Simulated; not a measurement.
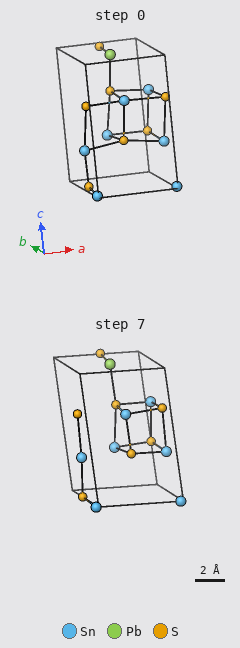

The structure of a crystal of Sn5PbS6 (a generated structure, set up in P1) (coarse preliminary run) before (top) and after (bottom) a relaxation, at one scale.

The picture is a ball-and-stick view of the cell of the calculation, reduced to other axes, seen slightly off an axis. Lengths and directions refer to the drawn axes.

The calculation used DFT PBE, scalar-relativistic, plane waves, PAW.

The input:
```yaml
crystal:
  lattice:
    - [0.0139187282, 0.1370258617, 5.8395850899]
    - [-6.0135536117, 0.0816734903, -0.0139193737]
    - [3.1292248968, -8.9232822151, -0.1984843724]
  atoms:
    - { symbol: Sn, position: [0.0030082446, 0.9417222683, 0.9909580804] }
    - { symbol: Sn, position: [-0.0184171618, 0.6731195942, 0.3406210163] }
    - { symbol: Sn, position: [0.4768631506, 0.8098560321, 0.6702958909] }
    - { symbol: Sn, position: [0.0019900907, 0.3411158153, 0.6894289024] }
    - { symbol: Sn, position: [0.5025765164, 0.1411989739, 0.3292559987] }
    - { symbol: Pb, position: [0.4877024283, 0.529430096, 0.021173817] }
    - { symbol: S, position: [0.4989798007, 0.6553130671, 0.315353254] }
    - { symbol: S, position: [0.5012196781, 0.2985587858, 0.6476766261] }
    - { symbol: S, position: [0.0528226446, 0.504554685, -0.0227541023] }
    - { symbol: S, position: [0.5299950101, 1.0444961751, 1.0241896585] }
    - { symbol: S, position: [-0.0034091122, 0.2076863244, 0.3274208897] }
    - { symbol: S, position: [-0.0333312902, 0.8529481828, 0.6663799684] }
basis:
  ecutwfc: 420
kpoints:
  mp_grid: { grid: [4, 4, 4] }
hamiltonian:
  xc: pbe
scf:
  occupations: { method: gaussian, width: 0.2 }
  lower_state_search: "off"
output:
  forces: true
  stress: true
  eigenvalues: true
relax:
  adjacent_minimum: "off"
  f_tol: 0.025
  max_steps: 60
  cell: { stress_tol: 0.25 }
```

Launched with:
```bash
dft run input.yaml --threads 4 --pin off --max-ram 8192MiB --backend cpu --events-out ev --progress --plain --runs-dir out
```

> What changed between the two?

The run was cut off at its time limit before the relaxation converged, so the last structure is only a point on the way. After 7 geometry steps the energy has fallen by 1.244 eV per cell of the calculation. Largest force component: 1.5 eV/Å at the start, 0.043 eV/Å at the end. The pressure goes from 1.11 to −0.13 GPa. S9 moves most relative to the cell: 0.61 Å roughly along −a. By element the largest moves are S 0.61 Å, Sn 0.36 Å, Pb 0.32 Å. Cell: a 5.841 → 6.283 Å (+7.6 %), b 6.014 → 5.950 Å (−1.1 %), c 9.303 → 9.310 Å (+0.1 %), α 72.7° → 72.9°, β 87.4° → 92.4°, γ 89.7° → 86.6°. Volume +6.4 %. Some distances before and after: Pb6–S9 2.552 → 3.579 Å, Sn5–S11 2.984 → 3.761 Å, Sn3–S12 2.992 → 3.742 Å, Sn4–S8 2.960 → 3.658 Å. Bond angles that change, for instance: S9–Sn1–S10 107.4° → 91.0°, S10–Sn1–S11 79.1° → 90.0°, Sn2–S7–Sn5 89.2° → 98.9°. The space group stays P1 (No. 1). Cost: 9.4 min on 4 threads of Intel(R) Xeon(R) Processor @ 2.50GHz (Skylake/Cascade Lake), with other jobs on the host, peak memory 1.2 GiB.
